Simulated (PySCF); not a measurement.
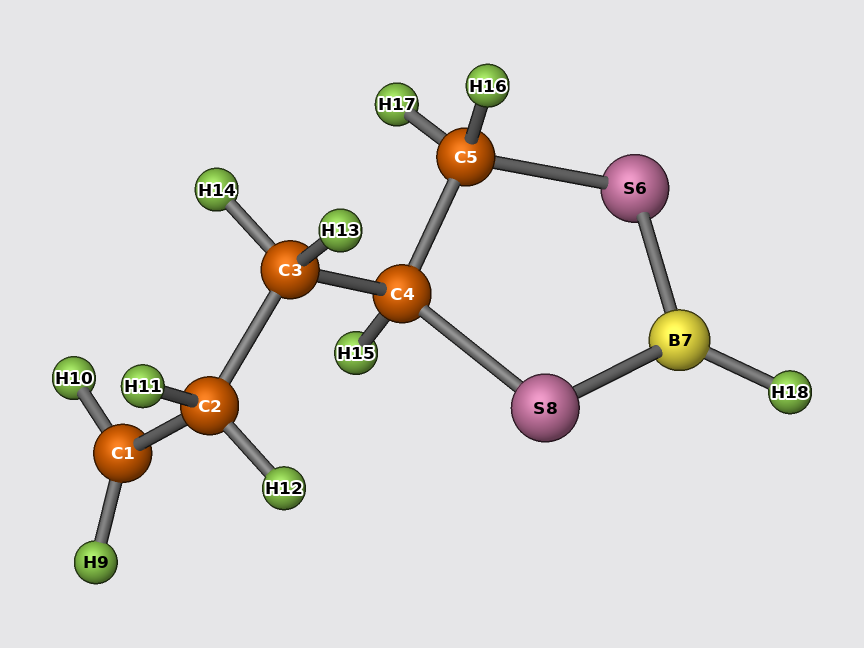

The questions are on Mulliken spin populations. The species is neutral and a spin doublet. Computed geometry: GFN2-xTB optimisation. No frequency run is at hand to confirm it as a minimum. Method: UKS B3LYP, pcH-1 on B C H S, non-relativistic (PySCF 2.14.0).

Give the Mulliken spin populations atom by atom.

| atom | value (e) |
| --- | --- |
| C1 | 1.07 |
| C2 | −0.09 |
| C3 | 0.01 |
| C4 | 0.01 |
| C5 | 0.00 |
| S6 | 0.00 |
| B7 | 0.00 |
| S8 | 0.00 |
| H9 | −0.05 |
| H10 | −0.04 |
| H11 | 0.06 |
| H12 | 0.02 |
| H13 | 0.00 |
| H14 | 0.00 |
| H15 | 0.00 |
| H16 | 0.00 |
| H17 | 0.00 |
| H18 | 0.00 |

Mulliken values depend strongly on the basis set. The geometry is semi-empirical. Around B such bond lengths and angles can be off by a tenth of an ångström or more and by several degrees, and values that hang on the shape move with them.

The PySCF run behind this (18 atoms in its input) needed 4.7 min of wall time on one thread of Intel Xeon at 2.5 GHz, with a peak memory of 1.1 GiB. The host was shared, so the time is rough.
